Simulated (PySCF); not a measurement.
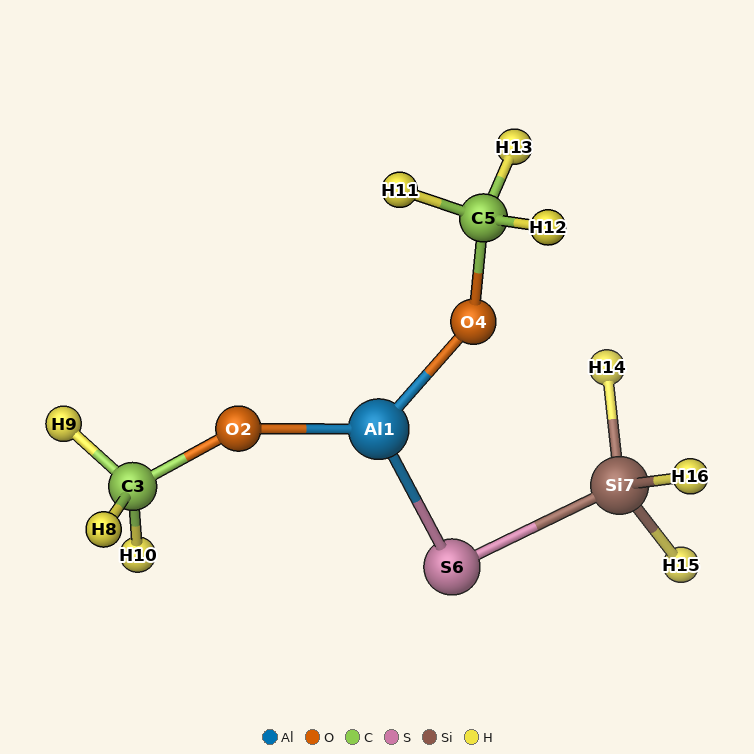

Computed geometry: PBE0-D3(BJ)/def2-SVP optimisation. No frequency run is at hand to confirm it as a minimum. Method: delta-SCF UKS SCAN, pcX-2 on the ionised atom (unc-x2c-TZVPall on a metal), pcseg-1 elsewhere, spin-free X2C (PySCF 2.14.0).

Give the core-electron binding energies (to vacuum; p and d levels without spin–orbit splitting) of Al1 1s, Al1 2p, O2 1s, C3 1s, S6 1s, S6 2p, Si7 1s, Si7 2p.

| atom | level | binding energy (eV) |
| --- | --- | --- |
| Al1 | 1s | 1567.3 |
| Al1 | 2p | 80.8 |
| O2 | 1s | 537.6 |
| C3 | 1s | 292.4 |
| S6 | 1s | 2476.2 |
| S6 | 2p | 168.9 |
| Si7 | 1s | 1846.9 |
| Si7 | 2p | 107.3 |

The PySCF run behind this (16 atoms in its input) took 82 s on one thread of Arm Neoverse V1, with a peak memory of 0.75 GiB. The host was shared, so the time is rough.
